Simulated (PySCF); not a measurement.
C₄H₁₇N₃Si₄

The calculation's input:

```
{"job": {"xc": "mPW1PW91", "basis": "pcSseg-1", "solvent": "tetrahydrofuran", "kind": "nmr", "pop": true}, "charge": 0, "multiplicity": 1}
C      4.078469    -0.528738     1.530330
C      2.968155     0.093549     1.176396
Si     1.633343    -0.664630     0.087564
N      1.424058     0.288414    -1.338856
Si    -0.074822     0.863395    -1.997532
Si    -0.445834     3.050611    -1.364992
N     -1.293643    -0.200872    -1.376743
Si    -1.434536    -0.779840     0.248815
C     -2.663034     0.253867     1.273886
C     -1.979800    -2.604685     0.196547
N      0.138962    -0.573048     0.946844
H      4.281646    -1.537908     1.210178
H      4.836839    -0.074376     2.151317
H      2.817405     1.108321     1.526048
H      1.972628    -2.049235    -0.289010
H      2.263437     0.572637    -1.813632
H     -0.038827     0.584588    -3.449013
H      0.578077     3.978396    -1.874662
H     -1.716109     3.592512    -1.874873
H     -0.484714     3.293435     0.084569
H     -2.038723    -0.451793    -2.002065
H     -2.708486    -0.089290     2.302531
H     -3.665404     0.182218     0.864428
H     -2.386702     1.303315     1.285576
H     -2.942543    -2.719628    -0.291506
H     -2.072248    -3.014737     1.197315
H     -1.259683    -3.210792    -0.343674
H      0.191191    -0.638328     1.948427
```

Run with:

```sh
OMP_NUM_THREADS=1 python ens_run.py task.json out
```

Geometry: GFN2-xTB.

Method: mPW1PW91/pcSseg-1, SCF density, in a tetrahydrofuran solvent model, non-relativistic (PySCF 2.14.0).

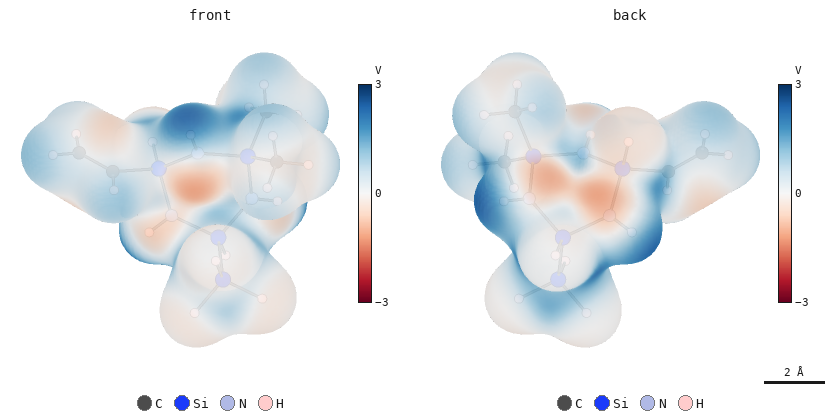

Figure 1. The molecular electrostatic potential painted on the density surface at 0.004 e/bohr³, seen from the front and from behind; red is negative and blue positive.

### Where is the surface potential most negative and most positive?

The most negative region (about −1.1 V) lies over N4, N7 and N11, the most positive (about +2.4 V) over H16, H21 and H28.

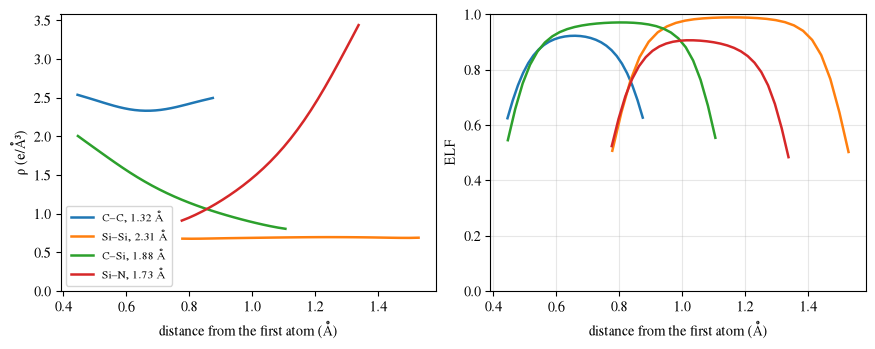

Figure 2. Total electron density and electron localisation function along straight lines between neighbouring atoms. The curves leave out the atomic cores.

### Compare the contacts.

C–C (1.32 Å): ρ at the midpoint is about 2.3 e/Å³; the ELF peaks at about 0.90 between the atoms; a multiple bond.
Si–Si (2.31 Å): the density is about 0.7 e/Å³ at the midpoint; the ELF peaks at about 1 between the atoms; a covalent bond.
C–Si (1.88 Å): the density is about 0.96 e/Å³ at the midpoint; the ELF peaks at about 1 between the atoms (a covalent bond).
Si–N (1.73 Å): ρ at the midpoint is about 1.1 e/Å³; the ELF peaks at about 0.90 between the atoms, as expected for a shared but strongly polarised pair.

The mPW1PW91/pcSseg-1 NMR shielding run behind this (28 atoms in its input) needed 2.2 min of wall time on one thread of Arm Neoverse V1, with a peak memory of 2.1 GiB. The host was shared with other jobs, which can slow a run.
